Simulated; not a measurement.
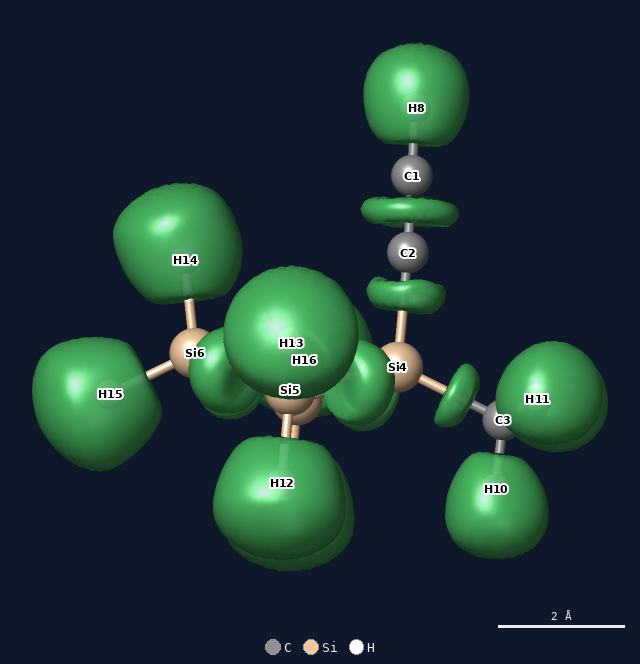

*C₃H₁₀Si₄. Isosurface of the electron localisation function at 0.85 (green), seen across its widest extent. Only the valence region is drawn (cores and ρ < 0.01 e/Å³ removed).*

Geometry: PBE-D3(BJ)/def2-SVP.

Method: isolated molecule in a Gaussian basis; Kohn-Sham density functional theory, functional PBE0.

Input file:

```
crystal:
  periodic: [false, false, false]
  atoms:
    - symbol: C
      position_ang: [-0.623673, 2.203516, 1.742448]
    - symbol: C
      position_ang: [-0.992196, 1.477916, 0.819060]
    - symbol: C
      position_ang: [-2.873948, 1.097598, -1.596262]
    - symbol: Si
      position_ang: [-1.497613, 0.345042, -0.542738]
    - symbol: Si
      position_ang: [0.550674, -0.427270, -1.460044]
    - symbol: Si
      position_ang: [0.680537, -1.874993, 0.412752]
    - symbol: Si
      position_ang: [-1.686789, -1.780825, 0.495595]
    - symbol: H
      position_ang: [-0.302928, 2.844926, 2.553087]
    - symbol: H
      position_ang: [-3.765877, 1.303610, -0.971445]
    - symbol: H
      position_ang: [-3.159619, 0.398460, -2.406736]
    - symbol: H
      position_ang: [-2.532644, 2.049611, -2.049642]
    - symbol: H
      position_ang: [0.293203, -1.251699, -2.698836]
    - symbol: H
      position_ang: [1.657911, 0.554945, -1.736709]
    - symbol: H
      position_ang: [1.283953, -1.164679, 1.595223]
    - symbol: H
      position_ang: [1.340464, -3.217436, 0.238571]
    - symbol: H
      position_ang: [-2.404578, -1.902827, 1.813606]
    - symbol: H
      position_ang: [-2.250436, -2.790774, -0.475430]
basis:
  gaussian:
    orbitals: def2-SVPD
total_charge: 0
hamiltonian:
  xc: pbe0
output: {forces: true, orbitals: {seedname: orbitals}}
```

Command:

```sh
dft run input.yaml --threads 2 --pin off --max-ram 5220MiB --events-out events.jsonl --progress --plain --runs-dir runs
```

Where are the electrons localised?

Answer. The surface consists of one region between bonded C–C atoms (shared pairs), two regions between bonded C–Si atoms (shared pairs), four regions between bonded Si–Si atoms (shared pairs) and ten regions around hydrogen nuclei.

Values along some short contacts:
C–C (1.23 Å): the ELF peaks at about 0.85 between the atoms; a multiple bond. C–Si (1.84 Å): the ELF peaks at about 0.95 between the atoms, as expected for a covalent bond.

Run time: the run behind this (17 atoms in its input) took 17 s of wall time on 2 threads of Intel Xeon at 2.7 GHz. The host was shared, and the program was a development build.
